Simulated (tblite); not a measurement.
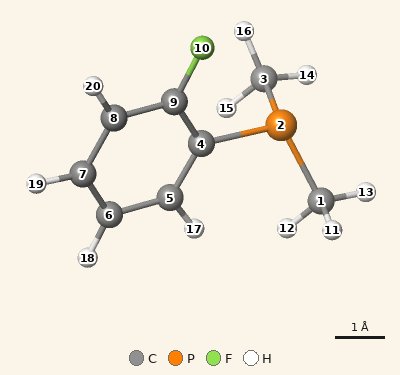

This is the input geometry for a relaxation of C$_{8}$H$_{10}$FP. Style: ball-and-stick. Shown at a tilt.

The calculation used tblite 0.8.0, GFN2-xTB geometry optimisation, gas phase.

```xyz
20

C    -2.3432    1.3182   -0.5716
P    -1.5114    0.1948    0.6237
C    -2.1055   -1.5473    0.3132
C     0.2929    0.1463    0.2501
C     0.7041    0.3505   -1.0334
C     2.0511    0.3267   -1.3992
C     2.9439    0.0836   -0.3910
C     2.5474   -0.1328    0.9373
C     1.1966   -0.1131    1.2743
F     0.8594   -0.3263    2.5568
H    -2.0222    2.3599   -0.4284
H    -2.0535    0.9816   -1.6024
H    -3.4681    1.2320   -0.5123
H    -3.2061   -1.6014    0.2634
H    -1.6830   -1.8047   -0.6903
H    -1.6871   -2.2240    1.0809
H    -0.0661    0.5486   -1.7979
H     2.3025    0.4956   -2.4224
H     4.0002    0.0505   -0.5863
H     3.2429   -0.3281    1.7228
```

### What does the optimiser find from here?

The energy falls by 70.2 kJ/mol in 107 geometry steps. H17 moves most after the best rigid fit: 0.77 Å. By element the largest moves are H 0.77 Å, F 0.62 Å, C 0.45 Å, P 0.28 Å. Some distances before and after: C1–H13 1.130 → 1.089 Å, C1–H12 1.122 → 1.089 Å, C4–C5 1.363 → 1.389 Å, C5–H17 1.103 → 1.079 Å. Bond angles that change, for instance: C1–P2–C3 108.5° → 97.3°, C1–P2–C4 109.1° → 100.3°, P2–C4–C5 118.8° → 126.3°. Among other motions, torsion angles change about P2–C4 by about 30°.

The structure at the end:

```xyz
20

C    -2.3371    1.0060   -0.8354
P    -1.5332    0.4512    0.7370
C    -2.0109   -1.3374    0.6262
C     0.2079    0.2850    0.1741
C     0.7446    0.7954   -1.0014
C     2.0954    0.6683   -1.2789
C     2.9425    0.0380   -0.3843
C     2.4392   -0.4628    0.8053
C     1.0920   -0.3191    1.0620
F     0.5939   -0.7859    2.2301
H    -2.0583    2.0356   -1.0493
H    -2.0774    0.3635   -1.6759
H    -3.4146    0.9741   -0.6803
H    -3.0882   -1.4078    0.7674
H    -1.7416   -1.7592   -0.3419
H    -1.5218   -1.8954    1.4199
H     0.1063    1.2983   -1.7112
H     2.4875    1.0693   -2.2018
H     3.9951   -0.0571   -0.6036
H     3.0735   -0.9494    1.5294
```

After the run, drawn alike:

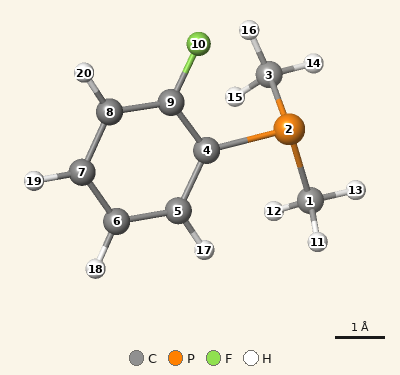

Cost: the GFN2-xTB geometry optimisation behind this (20 atoms in its input) took 0.73 s (wall time) on one thread of Arm Neoverse V2, with a peak memory of 0.18 GiB. The host was shared with other jobs.
